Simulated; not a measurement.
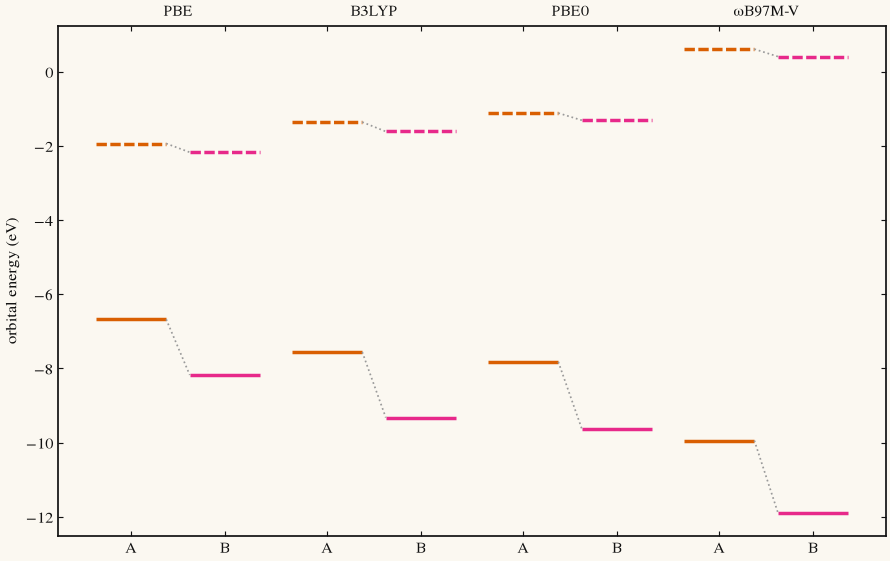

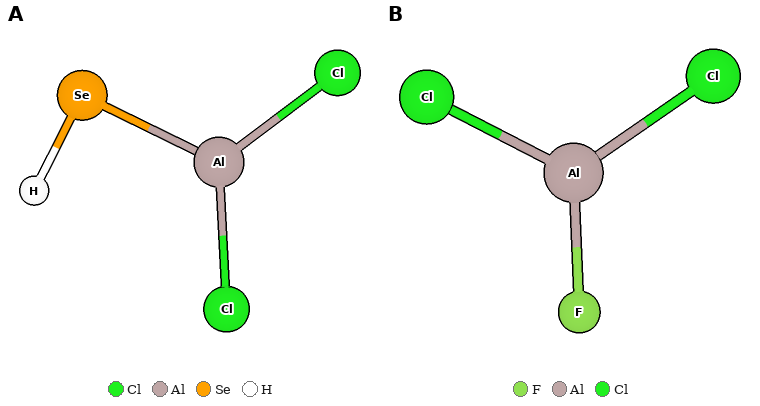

One change: A, AlHSeCl₂ (SMILES [Cl][Al]([Cl])[SeH]), becomes B, AlCl₂F (SMILES [F][Al]([Cl])[Cl]). SeH on Al is replaced by F. HOMO (solid) and LUMO (dashed) computed in def2-TZVPP at PBE0-D4/def2-TZVP geometries, both minima by their frequencies, gas phase. Empty levels above zero depend strongly on the basis.

Question: What does the change do to HOMO and LUMO?

Answer: PBE: the HOMO falls by 1.50 eV, the LUMO falls by 0.24 eV, and the separation goes from 4.74 to 6.00 eV. B3LYP: the HOMO falls by 1.77 eV, the LUMO falls by 0.25 eV, and the separation goes from 6.20 to 7.71 eV. PBE0: the HOMO falls by 1.81 eV, the LUMO falls by 0.20 eV, and the separation goes from 6.71 to 8.32 eV. ωB97M-V: the HOMO falls by 1.94 eV, the LUMO falls by 0.20 eV, and the separation goes from 10.55 to 12.30 eV.

Question: Do the functionals agree on the effect?

Answer: They agree on the direction for both levels; the HOMO shift lies between −1.94 and −1.50 eV and the LUMO shift between −0.25 and −0.20 eV, while the separations themselves differ by up to 6.3 eV between functionals.
